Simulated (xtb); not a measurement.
**Frequency calculation, with input and output: C₄H₁₀S (part 1 of 2)**

- system: C₄H₁₀S, SMILES CC(C)(C)S
- method: GFN2-xTB (xtb 6.7.1 later snapshot)

The geometry was optimised with GFN2-xTB.

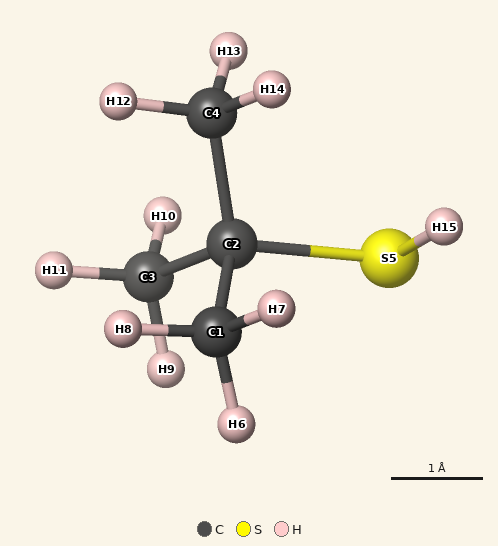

The structure as given in the input (ball-and-stick view, seen at a tilt; atoms are numbered from 1 in the order of the input). Bond lengths as drawn: C–C 1.52 Å, C–H 1.09 Å, C–S 1.86 Å and H–S 1.33 Å.

### Input (struc.xyz)
```
15

C     -1.29731900     0.28046900     0.56005400
C      0.11731500     0.16174600     0.00897400
C      1.06244000    -0.41669100     1.05438300
C      0.14688100    -0.66565700    -1.26911200
S      0.75415200     1.86594200    -0.36970400
H     -1.31142300     0.92311300     1.43752400
H     -1.97169100     0.69907500    -0.18502500
H     -1.66743200    -0.70323100     0.84452900
H      1.06466700     0.20231700     1.94898800
H      2.07761900    -0.46147200     0.66592500
H      0.74792200    -1.42238700     1.32637400
H     -0.16639700    -1.68653200    -1.05640400
H      1.15239500    -0.69088200    -1.68317300
H     -0.52436200    -0.24926700    -2.01824600
H     -0.18476600     2.16345800    -1.26508600
```

### File detailed.inp
```
$symmetry
   desy=0.1
$end
```

Launch command:
```bash
xtb struc.xyz --hess --gfn 2 --input detailed.inp > run.log 2> xtb.err
```

### Output
```
* xtb version 6.7.1
   ID    Z sym.   atoms
    1    6 C      1-4
    2   16 S      5
    3    1 H      6-15

           -------------------------------------------------
          |                Calculation Setup                |
           -------------------------------------------------

          program call               : xtb struc.xyz --hess --gfn 2 --input detailed.inp
          coordinate file            : struc.xyz
          omp threads                :                     1

           -------------------------------------------------
          |                 G F N 2 - x T B                 |
           -------------------------------------------------

      * Hamiltonian:
        H0-scaling (s, p, d)           1.850000    2.230000    2.230000
        zeta-weighting                 0.500000
      * Dispersion:
        s8                             2.700000
        a1                             0.520000
        a2                             5.000000
        s9                             5.000000
      * Repulsion:
        kExp                           1.500000    1.000000
        rExp                           1.000000
      * Coulomb:
        alpha                          2.000000
        third order                    shell-resolved
        anisotropic                    true
        a3                             3.000000
        a5                             4.000000
        cn-shift                       1.200000
        cn-exp                         4.000000
        max-rad                        5.000000

          ...................................................
          :                      SETUP                      :
          :.................................................:
          :  # basis functions                  36          :
          :  # atomic orbitals                  35          :
          :  # shells                           21          :
          :  # electrons                        32          :
          :  max. iterations                   250          :
          :  Hamiltonian                  GFN2-xTB          :
          :  restarted?                      false          :
          :  GBSA solvation                  false          :
          :  PC potential                    false          :
          :  electronic temp.          300.0000000     K    :
          :  accuracy                    1.0000000          :
          :  -> integral cutoff          0.2500000E+02      :
          :  -> integral neglect         0.1000000E-07      :
          :  -> SCF convergence          0.1000000E-05 Eh   :
          :  -> wf. convergence          0.1000000E-03 e    :
          :  Broyden damping             0.4000000          :
          :  net charge                          0          :
          :  unpaired electrons                  0          :
          ...................................................

 iter      E             dE          RMSdq      gap      omega  full diag
   1    -17.0774019 -0.170774E+02  0.314E+00    5.32       0.0  T
   2    -17.1194441 -0.420422E-01  0.208E+00    4.62       1.0  T
   3    -17.1234761 -0.403196E-02  0.898E-01    4.62       1.0  T
   4    -17.1247179 -0.124179E-02  0.349E-01    4.43       1.0  T
   5    -17.1248474 -0.129487E-03  0.147E-01    4.44       1.0  T
   6    -17.1248793 -0.319043E-04  0.313E-02    4.43       1.0  T
   7    -17.1248801 -0.861158E-06  0.373E-03    4.44       6.9  T
   8    -17.1248801 -0.516596E-08  0.181E-03    4.44      14.3  T
   9    -17.1248801 -0.161744E-08  0.412E-04    4.44      62.7  T
  10    -17.1248801 -0.126306E-09  0.153E-04    4.44     169.0  T

   *** convergence criteria satisfied after 10 iterations ***

         #    Occupation            Energy/Eh            Energy/eV
      -------------------------------------------------------------
         1        2.0000           -0.7028138             -19.1245
       ...           ...                  ...                  ...
        10        2.0000           -0.4781312             -13.0106
        11        2.0000           -0.4638849             -12.6230
        12        2.0000           -0.4624565             -12.5841
        13        2.0000           -0.4487132             -12.2101
        14        2.0000           -0.4476381             -12.1809
        15        2.0000           -0.4303647             -11.7108
        16        2.0000           -0.3631727              -9.8824 (HOMO)
        17                         -0.2001791              -5.4471 (LUMO)
        18                         -0.1160361              -3.1575
        19                         -0.0112170              -0.3052
        20                         -0.0047829              -0.1302
        21                          0.0076162               0.2072
       ...                                ...                  ...
        35                          0.5320559              14.4780
      -------------------------------------------------------------
                  HL-Gap            0.1629937 Eh            4.4353 eV
             Fermi-level           -0.2816759 Eh           -7.6648 eV

 SCC (total)                   0 d,  0 h,  0 min,  0.005 sec
 SCC setup                      ...        0 min,  0.000 sec (  1.186%)
 Dispersion                     ...        0 min,  0.000 sec (  1.033%)
 classical contributions        ...        0 min,  0.000 sec (  0.190%)
 integral evaluation            ...        0 min,  0.001 sec ( 13.101%)
 iterations                     ...        0 min,  0.003 sec ( 53.618%)
 molecular gradient             ...        0 min,  0.001 sec ( 29.060%)
 printout                       ...        0 min,  0.000 sec (  1.631%)

         :::::::::::::::::::::::::::::::::::::::::::::::::::::
         ::                     SUMMARY                     ::
         :::::::::::::::::::::::::::::::::::::::::::::::::::::
         :: total energy             -16.913322869044 Eh    ::
         :: gradient norm              0.000025231445 Eh/a0 ::
         :: HOMO-LUMO gap              4.435283210412 eV    ::
         ::.................................................::
         :: SCC energy               -17.124860495236 Eh    ::
         :: -> isotropic ES            0.007470709462 Eh    ::
         :: -> anisotropic ES          0.003643969813 Eh    ::
         :: -> anisotropic XC          0.011131424803 Eh    ::
         :: -> dispersion             -0.009468997638 Eh    ::
         :: repulsion energy           0.211537626193 Eh    ::
         :: add. restraining           0.000000000000 Eh    ::
         :: total charge              -0.000000000000 e     ::
         :::::::::::::::::::::::::::::::::::::::::::::::::::::

           -------------------------------------------------
          |                Numerical Hessian                |
           -------------------------------------------------
step length          :   0.00500
SCC accuracy         :   0.30000
Hessian scale factor :   1.00000
frozen atoms in %    :   0.00000    0
RMS gradient         :   0.00003
estimated CPU  time      0.01 min

writing file <hessian>, containing the non-mass-weighted Hessian matrix in atomic units (Eₕ/Bohr²).

 projected vibrational frequencies (cm⁻¹)
eigval :       -0.00    -0.00    -0.00    -0.00     0.00     0.00
eigval :      162.47   203.85   236.98   240.08   268.98   282.88
eigval :      357.34   392.41   393.33   600.89   818.18   852.46
eigval :      960.35   965.07   968.55  1033.61  1038.61  1177.14
eigval :     1240.02  1248.75  1405.33  1405.37  1425.19  1478.31
eigval :     1488.12  1488.53  1494.29  1494.68  1506.27  2435.94
eigval :     3014.37  3016.80  3021.36  3025.33  3027.25  3032.80
eigval :     3038.35  3039.90  3040.25
           -------------------------------------------------
          |                Property Printout                |
           -------------------------------------------------

    * Orbital Energies and Occupations

         #    Occupation            Energy/Eh            Energy/eV
      -------------------------------------------------------------
         1        2.0000           -0.7028140             -19.1245
       ...           ...                  ...                  ...
         4        2.0000           -0.6020130             -16.3816
         5        2.0000           -0.5544607             -15.0876
         6        2.0000           -0.5213347             -14.1862
         7        2.0000           -0.5139036             -13.9840
         8        2.0000           -0.5102623             -13.8849
         9        2.0000           -0.4830295             -13.1439
        10        2.0000           -0.4781309             -13.0106
        11        2.0000           -0.4638845             -12.6229
        12        2.0000           -0.4624562             -12.5841
        13        2.0000           -0.4487129             -12.2101
        14        2.0000           -0.4476378             -12.1808
        15        2.0000           -0.4303647             -11.7108
        16        2.0000           -0.3631731              -9.8824 (HOMO)
        17                         -0.2001793              -5.4472 (LUMO)
        18                         -0.1160362              -3.1575
        19                         -0.0112169              -0.3052
        20                         -0.0047830              -0.1302
        21                          0.0076160               0.2072
        22                          0.0725561               1.9744
        23                          0.1096475               2.9837
        24                          0.1129312               3.0730
        25                          0.1238812               3.3710
        26                          0.1920165               5.2250
        27                          0.1925272               5.2389
       ...                                ...                  ...
        35                          0.5320555              14.4780
      -------------------------------------------------------------
                  HL-Gap            0.1629938 Eh            4.4353 eV
             Fermi-level           -0.2816762 Eh           -7.6648 eV

     #   Z          covCN         q      C6AA      α(0)
     1   6          3.793    -0.107    22.558     6.764
     2   6          3.890     0.083    19.153     6.222
     3   6          3.814    -0.104    22.474     6.747
     4   6          3.793    -0.107    22.558     6.764
     5  16          2.020    -0.306   154.339    20.909
     6   1          0.925     0.048     2.342     2.393
     7   1          0.925     0.038     2.473     2.459
     8   1          0.925     0.041     2.439     2.442
     9   1          0.925     0.047     2.360     2.402
    10   1          0.925     0.047     2.360     2.402
    11   1          0.925     0.040     2.453     2.450
    12   1          0.925     0.041     2.439     2.442
    13   1          0.925     0.048     2.342     2.393
    14   1          0.925     0.038     2.473     2.459
    15   1          0.923     0.154     1.364     1.826

 Mol. C6AA /au·bohr⁶  :       2121.926597
 Mol. C8AA /au·bohr⁸  :      57144.840867
 Mol. α(0) /au        :         71.075685

Wiberg/Mayer (AO) data.
largest (>0.10) Wiberg bond orders for each atom

 ---------------------------------------------------------------------------
     #   Z sym  total        # sym  WBO       # sym  WBO       # sym  WBO
```

Run time: the xtb run behind this (15 atoms in its input) needed 0.35 s (wall time) on one thread of Arm Neoverse V2. The host was shared with other jobs, which can slow a run.
